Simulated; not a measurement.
# Phonon dispersion of InCl₃

InCl₃ (space group Pm3̄m, No. 221), with a = 5.024 Å. The phonons were computed with PBEsol by density-functional perturbation theory on 2 × 2 × 2 wavevectors (a plane-wave cutoff of 420 eV and 8 × 8 × 8 k-points), at the computed lattice constants.

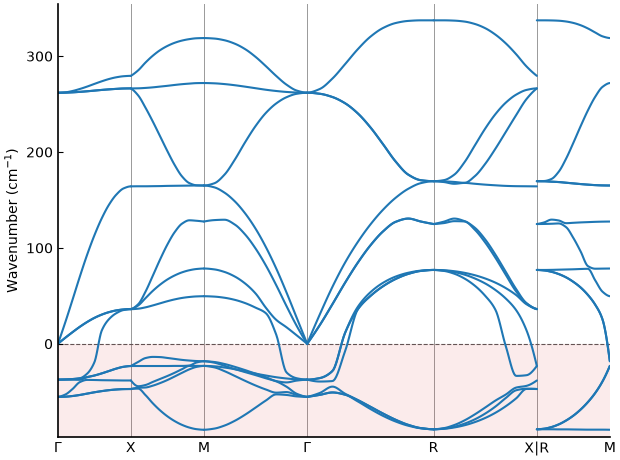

Imaginary frequencies are drawn below zero, as usual. Six branches dip below zero; the softest mode has 89.7i cm⁻¹, at M. A static lattice of this kind isn't a minimum of the energy with PBEsol: displacing the atoms along the softest mode lowers it. In it Cl has 100 % of the kinetic energy. Interpolated over the whole Brillouin zone, roughly 32 % of the modes are imaginary.

This is a hypothetical crystal: its structure was drawn up for calculations, not measured.

Run time: 1.9 min on 4 threads of Arm Neoverse V2, shared host (DFPT phonons, PBEsol, InCl3, 4 atoms, k-mesh 8×8×8, cutoff 420 eV, q-mesh 2×2×2).
